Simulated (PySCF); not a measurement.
## NMR shielding calculation, with input and output: C6H6

- system: C6H6 (fulvene)
- method: GIAO KT3/pcSseg-1 NMR shielding, non-relativistic, gas phase (PySCF 2.14.0)

The geometry comes from this level: GFN2-xTB. Figures and captions count atoms from 1; the log counts them from 0 in places.

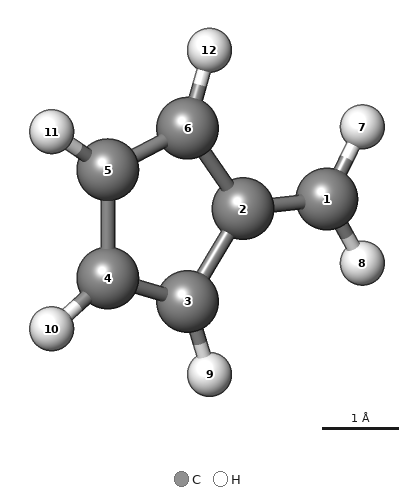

Fig. 1: The structure (ball-and-stick view, seen at a tilt; atoms are numbered from 1 in the order of the input). Bond lengths as drawn: C–C 1.33 to 1.46 Å and C–H 1.07 to 1.08 Å.

## Summary

| quantity | value |
| --- | --- |
| outcome | converged |
| total energy | −236.017082 hartree |
| HOMO | −5.32 eV |
| LUMO | −2.73 eV |
| dipole moment | 0.66 D |
| isotropic shielding, C | 36.3 to 66.8 ppm |
| isotropic shielding, H | 25.3 to 25.9 ppm |
| hardware | 1 CPU thread, shared host |
| wall time | 14 s |
| peak memory | 0.62 GiB |

Settings chosen away from the usual ones: KT3/pcSseg-1.

## The input
```
{"job": {"kind": "nmr", "xc": "KT3", "basis": "pcSseg-1", "pop": true}, "charge": 0, "multiplicity": 1}
C      1.890388     0.547789    -0.407597
C      0.635240     0.183620    -0.138718
C      0.196047    -1.022942     0.563029
C     -1.145366    -1.006428     0.623331
C     -1.635310     0.200559    -0.030261
C     -0.588140     0.908412    -0.483647
H      2.113307     1.462163    -0.932913
H      2.730934    -0.057943    -0.110440
H      0.866929    -1.768081     0.947256
H     -1.785823    -1.744443     1.072010
H     -2.676966     0.452691    -0.117639
H     -0.600042     1.843917    -1.010439
```

The first line tells a small driver script what to run in PySCF; the rest is the geometry in Å.

Command:
```bash
OMP_NUM_THREADS=1 python <driver script> task.json out
```

## What the program printed
```
coarse grid: 10240 points
cycle   1  E = -235.9521491067  dE =  8.033e-01  |g| = 4.767e-01  |ddm| = 3.433e+00
cycle   2  E = -235.8635482293  dE =  8.860e-02  |g| = 7.338e-01  |ddm| = 1.353e+00
cycle   3  E = -236.0009883177  dE = -1.374e-01  |g| = 2.519e-01  |ddm| = 1.010e+00
cycle   4  E = -236.0201670023  dE = -1.918e-02  |g| = 4.995e-02  |ddm| = 2.553e-01
cycle   5  E = -236.0206683955  dE = -5.014e-04  |g| = 3.334e-02  |ddm| = 7.928e-02
cycle   6  E = -236.0209733970  dE = -3.050e-04  |g| = 4.675e-03  |ddm| = 3.162e-02
cycle   7  E = -236.0209786650  dE = -5.268e-06  |g| = 1.431e-03  |ddm| = 5.999e-03
final grid: 99480 points
cycle   8  E = -236.0170774386  dE = -1.523e-04  |g| = 4.406e-03  |ddm| = 7.803e-02
cycle   9  E = -236.0170560099  dE =  2.143e-05  |g| = 9.208e-03  |ddm| = 1.192e-02
cycle  10  E = -236.0170802192  dE = -2.421e-05  |g| = 2.704e-03  |ddm| = 1.064e-02
cycle  11  E = -236.0170823100  dE = -2.091e-06  |g| = 7.779e-04  |ddm| = 2.745e-03
cycle  12  E = -236.0170824415  dE = -1.315e-07  |g| = 3.650e-04  |ddm| = 9.973e-04
cycle  13  E = -236.0170824774  dE = -3.586e-08  |g| = 4.767e-05  |ddm| = 3.375e-04
cycle  14  E = -236.0170824778  dE = -4.907e-10  |g| = 1.859e-05  |ddm| = 6.207e-05
```

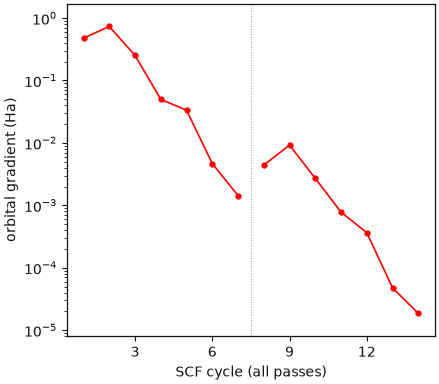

Fig. 2: Convergence of the self-consistent field: orbital gradient against the SCF cycle. The dotted line marks the change from a coarse to the final integration grid. The first 7 cycles use a coarse grid, the final grid takes over at cycle 8, and the field converges after 14 cycles in all.

```
converged SCF energy = -236.0170824778

GIAO shielding tensors (ppm)
atom      isotropic    diamagn.    paramagn.     s11        s22        s33       span
  0 C       64.732     251.629    -186.897    -16.539     51.344    159.389    175.927
  1 C       36.285     257.393    -221.108    -54.970     23.949    139.875    194.845
  2 C       66.779     248.312    -181.533    -22.056     77.647    144.746    166.802
  3 C       56.075     251.101    -195.026    -34.877     59.715    143.388    178.264
  4 C       56.055     251.117    -195.062    -34.979     59.773    143.370    178.349
  5 C       66.737     248.321    -181.584    -22.165     77.653    144.722    166.887
  6 H       25.853      30.117      -4.264     24.034     24.509     29.016      4.982
  7 H       25.852      30.118      -4.266     24.034     24.510     29.013      4.979
  8 H       25.745      32.795      -7.050     24.947     25.144     27.143      2.196
  9 H       25.301      31.361      -6.060     24.285     24.491     27.126      2.841
 10 H       25.299      31.362      -6.062     24.276     24.492     27.130      2.854
 11 H       25.745      32.798      -7.053     24.949     25.139     27.146      2.197
```

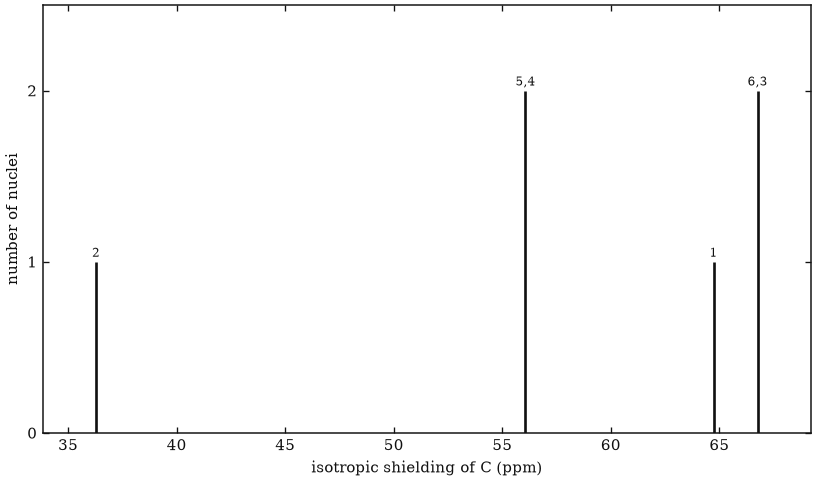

Fig. 3: Isotropic shieldings of the carbon nuclei in this fixed geometry, labelled by atom number; shielding grows to the right, so chemical shift grows to the left. The least shielded is C2 (36.3 ppm), the most shielded C3 (66.8 ppm).

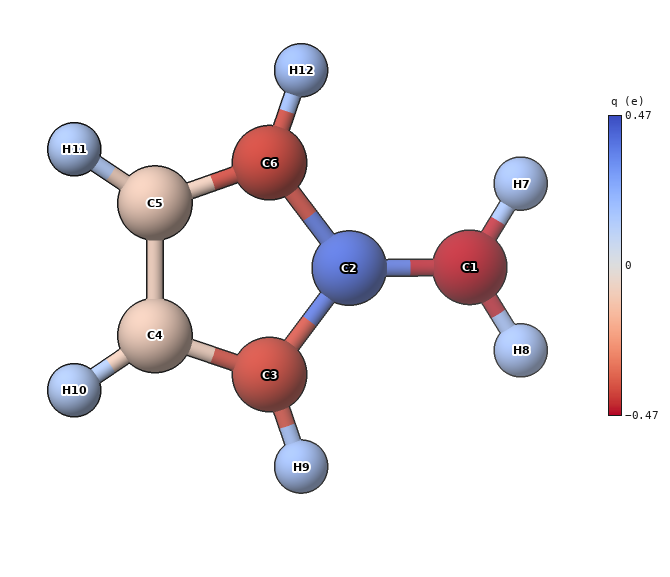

Fig. 4: ESP-fitted charges, as the colour of each atom (ball-and-stick view, seen on its broad side; atoms are numbered from 1 in the order of the input). By element: C −0.45 to +0.38 and H +0.13 to +0.19 e.

Hardware used: one thread of Arm Neoverse V2. The machine was shared with other jobs.
